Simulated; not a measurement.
The U⁵⁶⁺ ion in the configuration [Kr]. The calculation used the in-house radial solver at this level: scalar-relativistic Kohn-Sham, BLYP, spin-polarised, spherical densities, finite nucleus.

```
Z 92
configuration [Kr] 5s0 4d0
relativity scalar-relativistic
functional b88,lyp
spin polarised
nucleus finite rms 5.8571 fm
c 137.035999084
```

Wanted: the radial probability densities P² of 3p, 4p and 3d.

3d: outer maximum at 0.112 bohr, ⟨r⟩ = 0.135 bohr, 0 nodes, eigenvalue −6600 eV; 3p: outer maximum at 0.138 bohr, ⟨r⟩ = 0.149 bohr, 1 node, eigenvalue −7458 eV; 4p: outer maximum at 0.301 bohr, ⟨r⟩ = 0.304 bohr, 2 nodes, eigenvalue −3653 eV.

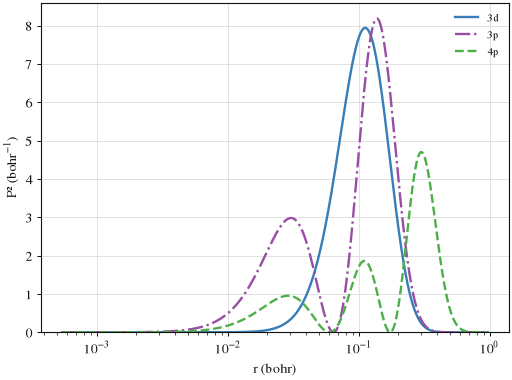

The run behind this took 0.2 s of wall time on one thread (processor not recorded).
